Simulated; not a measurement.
**CF₃O: single-point calculation**

- system: CF₃O, multiplicity 2
- method: CCSD(T)/def2-SVP, UHF

The geometry was optimised with wB97X-V/def2-SVP.

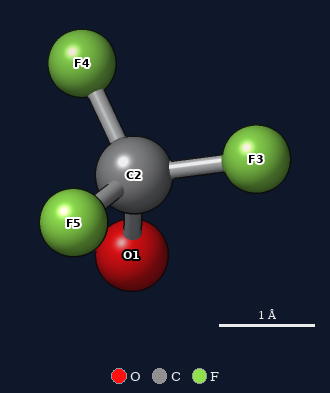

The input geometry (ball-and-stick view, seen at a tilt; atoms are numbered from 1 in the order of the input).

Input file:
```yaml
crystal:
  periodic: [false, false, false]
  atoms:
    - {symbol: O, position_ang: [0.557545, 0.041647, 0.490112]}
    - {symbol: C, position_ang: [-0.680379, 0.439253, 0.868424]}
    - {symbol: F, position_ang: [-0.653063, 0.480846, 2.197359]}
    - {symbol: F, position_ang: [-0.984920, 1.639707, 0.388841]}
    - {symbol: F, position_ang: [-1.620873, -0.408413, 0.467405]}
basis:
  gaussian:
    orbitals: def2-SVP
magnetization:
  spin_polarized: true
  initial_magnetization: 1
correlation:
  method: ccsd_t
  frozen_orbitals: {C: 1, F: 1, O: 1}
scf:
  omitted_lower_state_checks: [cluster_reference, increment]
```

Run on 8 threads of Arm Neoverse V2, 24 GiB of memory available, shared host.

Launch command:
```bash
dft run molecule.yaml --threads 8 --pin off --max-ram 17400MiB --events-out events.jsonl --progress --plain --runs-dir runs
```

Output:
```
Functional definition: HF
  name "HF"
  exchange = exact_x
  correlation = 0
these checks for a lower state are left out or cut short: cluster_reference, increment
667 factors; integrals over basis functions are off by at most 1.2e-3 eV
mean field evaluation 1: about -11170.8601 eV, gradient 3.2e1 eV
mean field evaluation 2: about -11170.9672 eV, gradient 3.2e1 eV
mean field evaluation 4: about -11175.0930 eV, gradient 2.9e0 eV
mean field evaluation 8: about -11175.1767 eV, gradient 3.9e-1 eV
mean field evaluation 16: about -11175.1794 eV, gradient 3.9e-6 eV
mean field evaluation 32: about -11175.1791 eV, gradient 2.9e-1 eV
mean field -11175.17941493 eV, -410.6802686899 hartree, gradient 3.9e-6 eV, S^2 0.755300; 4 other end points of the search recorded, 0 dependent functions left out
5 core orbitals not correlated: weight in the atoms' cores, before any rotation towards them, 1.000 or more for the frozen orbitals, at most 0.000 for the correlated occupied ones
reference -11175.17941493 eV, -410.6802686899 hartree; 16, 15 occupied and 49, 50 virtual orbitals, 667 factors
second order -22.08410578 eV of doubles, -0.00000000 eV of singles
cycle   1  -22.09223991 eV  change   -8.1e-3 eV  update   9.6e-2
cycle   2  -22.52533346 eV  change   -4.3e-1 eV  update   2.6e-2
cycle   3  -22.63908122 eV  change   -1.1e-1 eV  update   1.6e-2
cycle   4  -22.63944367 eV  change   -3.6e-4 eV  update   5.3e-3
cycle   5  -22.63757057 eV  change    1.9e-3 eV  update   3.5e-3
cycle   6  -22.63945202 eV  change   -1.9e-3 eV  update   1.3e-3
cycle   7  -22.63990336 eV  change   -4.5e-4 eV  update   6.7e-4
cycle   8  -22.63977833 eV  change    1.3e-4 eV  update   2.3e-4
cycle   9  -22.63982979 eV  change   -5.1e-5 eV  update   1.2e-4
cycle  10  -22.63979251 eV  change    3.7e-5 eV  update   5.9e-5
cycle  11  -22.63980888 eV  change   -1.6e-5 eV  update   3.9e-5
cycle  12  -22.63983409 eV  change   -2.5e-5 eV  update   2.2e-5
perturbative correction -0.43952416 eV, -0.0161522150 hartree
Total energy: -11198.25877318 eV, -411.5284194619 hartree
Checks for a lower state left out: cluster_reference, increment
```

Summary:

```json
{"quantity": "outcome", "value": "converged"}
{"quantity": "total energy", "value": "−411.528419 hartree"}
{"quantity": "SCF energy", "value": "−410.680269 hartree"}
{"quantity": "MP2 energy", "value": "−411.491845 hartree"}
{"quantity": "CCSD energy", "value": "−411.512267 hartree"}
{"quantity": "correlation energy", "value": "−0.848151 hartree"}
{"quantity": "(T) correction", "value": "−0.016152 hartree"}
{"quantity": "basis functions", "value": "70"}
{"quantity": "T1 diagnostic", "value": "0.013"}
{"quantity": "⟨S²⟩", "value": "0.755"}
{"quantity": "SCF solution under orbital rotations", "value": "stable"}
{"quantity": "wall time", "value": "3.3 s (CPU time 21 s)"}
{"quantity": "peak memory", "value": "0.42 GiB"}
```
